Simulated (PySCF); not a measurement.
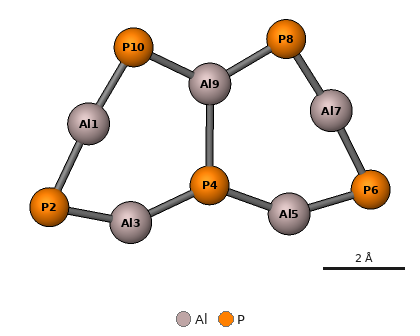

**Figure 1.** The input geometry (ball-and-stick view, seen at a tilt; atoms are numbered from 1 in the order of the input). Sticks mark near contacts. Bond lengths as drawn: Al–P 2.22 to 2.56 Å.

# Excited-state calculation, with input and output: Al5P5

System: Al5P5.
Method: TDDFT PBE0/def2-SVP, vertical, gas phase, core orbitals frozen in the response (PySCF 2.14.0).

The geometry comes from this level: GFN1-xTB.

**The input**
```
{"job": {"kind": "uv", "xc": "PBE0", "basis": "def2-SVP", "nstates": 6, "ntriplets": 2, "ip": false}, "charge": 0, "multiplicity": 1}
Al    -2.122311    -1.796900     1.734997
P     -0.846753    -3.031479     3.197786
Al     0.643571    -1.849501     2.060647
P      0.949700    -0.334770     0.416829
Al     2.692665     0.739342    -0.531887
P      3.309978     2.220640    -2.060582
Al     1.017226     2.169472    -2.236635
P     -1.193069     1.974113    -2.246446
Al    -1.283377     0.428326    -0.586881
P     -3.167630    -0.519243     0.252172
```

The first line tells a small driver script what to run in PySCF; the rest is the geometry in Å.

Command:
```bash
OMP_NUM_THREADS=1 python <driver script> task.json out
```

**The program's output**
```
coarse grid: 16240 points
cycle   1  E = -2916.4120189229  dE =  1.153e+00  |g| = 6.154e-01  |ddm| = 4.180e+00
cycle   2  E = -2914.5333504137  dE =  1.879e+00  |g| = 1.932e+00  |ddm| = 4.310e+00
cycle   3  E = -2916.5222655913  dE = -1.989e+00  |g| = 3.802e-01  |ddm| = 3.749e+00
cycle   4  E = -2916.5818710548  dE = -5.961e-02  |g| = 1.648e-01  |ddm| = 8.877e-01
cycle   5  E = -2916.5889023282  dE = -7.031e-03  |g| = 1.115e-01  |ddm| = 3.802e-01
cycle   6  E = -2916.5944003438  dE = -5.498e-03  |g| = 2.064e-02  |ddm| = 1.917e-01
cycle   7  E = -2916.5946027326  dE = -2.024e-04  |g| = 6.514e-03  |ddm| = 4.158e-02
cycle   8  E = -2916.5946220918  dE = -1.936e-05  |g| = 1.967e-03  |ddm| = 1.512e-02
cycle   9  E = -2916.5946236895  dE = -1.598e-06  |g| = 4.844e-04  |ddm| = 4.007e-03
final grid: 119080 points
cycle  10  E = -2916.9439155765  dE = -2.051e-05  |g| = 3.018e-03  |ddm| = 3.386e-02
cycle  11  E = -2916.9439109145  dE =  4.662e-06  |g| = 4.508e-03  |ddm| = 1.155e-02
cycle  12  E = -2916.9439187728  dE = -7.858e-06  |g| = 1.157e-03  |ddm| = 8.182e-03
cycle  13  E = -2916.9439193588  dE = -5.859e-07  |g| = 2.025e-04  |ddm| = 2.019e-03
cycle  14  E = -2916.9439193719  dE = -1.317e-08  |g| = 9.885e-05  |ddm| = 4.377e-04
cycle  15  E = -2916.9439193758  dE = -3.843e-09  |g| = 4.475e-05  |ddm| = 2.279e-04
cycle  16  E = -2916.9439193766  dE = -8.858e-10  |g| = 1.419e-05  |ddm| = 9.442e-05
```

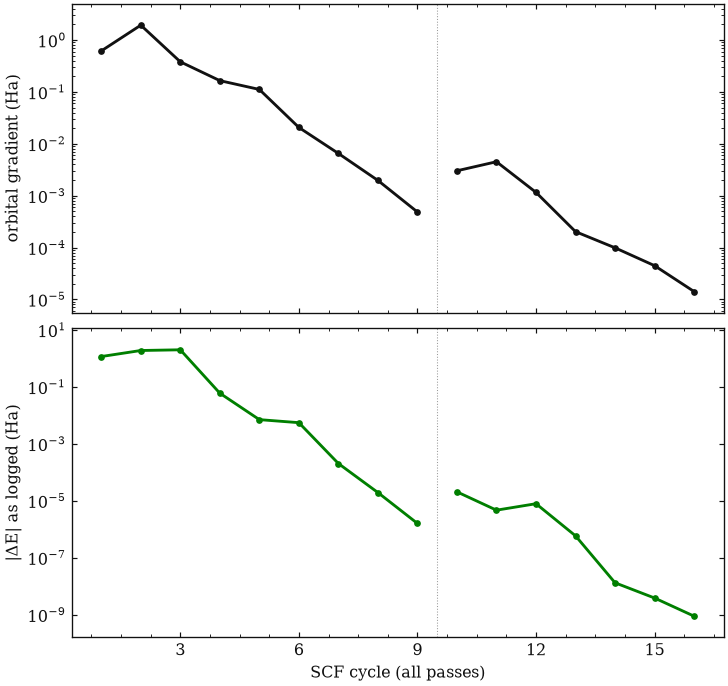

**Figure 2.** Convergence of the self-consistent field: orbital gradient and size of the energy change against the SCF cycle. The dotted line marks the change from a coarse to the final integration grid. The first 9 cycles use a coarse grid, the final grid takes over at cycle 10, and the field converges after 16 cycles in all.

```
converged SCF energy = -2916.9439193766

Static polarisability (au): isotropic 316.512, principal 156.229 321.037 472.270

Singlet excitations
state   eV       nm        f      main configurations
  1   1.0305   1203.1   0.00041   H->L 0.97
  2   1.2608    983.4   0.00000   H->L+1 0.89
  3   1.6321    759.7   0.00001   H-1->L 0.85
  4   1.6892    734.0   0.00000   H-2->L 0.86
  5   1.8798    659.6   0.00001   H-1->L+1 0.94
  6   1.9283    643.0   0.00211   H-2->L+1 0.80, H-5->L 0.17

Triplet excitations (Tamm-Dancoff, eV): 0.9491 1.1747
```

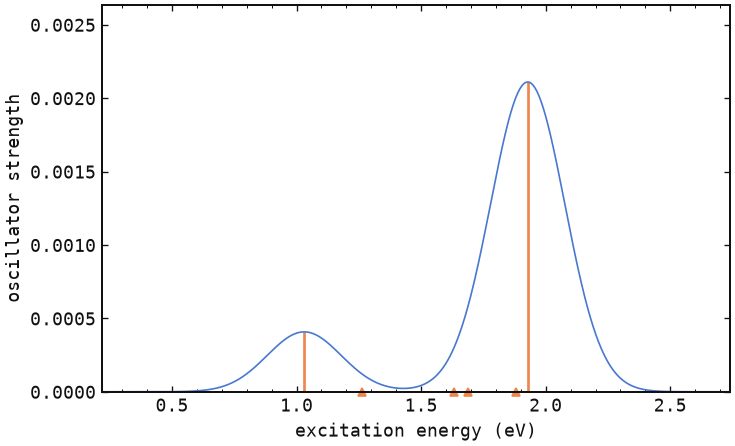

**Figure 3.** Computed excitations as sticks (degenerate states added up, dark ones marked on the axis), with a Gaussian envelope of 0.35 eV full width at half maximum, scaled to the tallest. Of the 6 states the lowest lies at 1.03 eV (f = 0.000); the strongest line is at 1.93 eV, or 643 nm (f = 0.002).

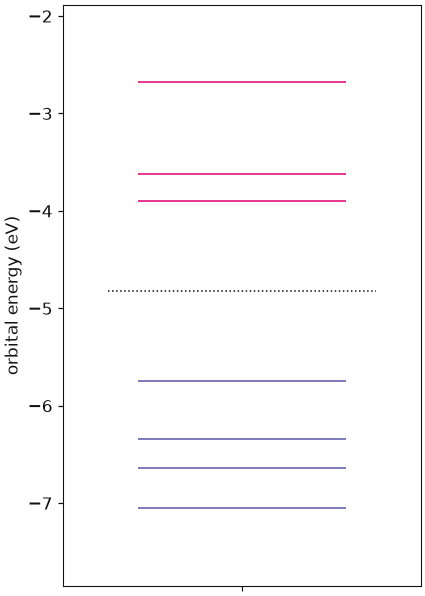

**Figure 4.** Orbital energies near the frontier; the dotted line parts filled from empty levels, and levels within 0.02 eV of each other stand side by side. Highest filled −5.75 eV, lowest empty −3.89 eV, 1.86 eV apart.

**Results in brief**

```json
{"quantity": "outcome", "value": "converged"}
{"quantity": "total energy", "value": "−2916.943919 hartree"}
{"quantity": "HOMO", "value": "−5.75 eV"}
{"quantity": "LUMO", "value": "−3.89 eV"}
{"quantity": "dipole moment", "value": "6.87 D"}
{"quantity": "mean polarisability", "value": "316.51 a.u."}
{"quantity": "lowest singlet excitation", "value": "1.03 eV"}
{"quantity": "hardware", "value": "1 CPU thread, shared host"}
{"quantity": "wall time", "value": "51 s"}
{"quantity": "peak memory", "value": "0.96 GiB"}
```

Hardware: one thread of Intel Xeon at 2.7 GHz. The machine was shared with other jobs.
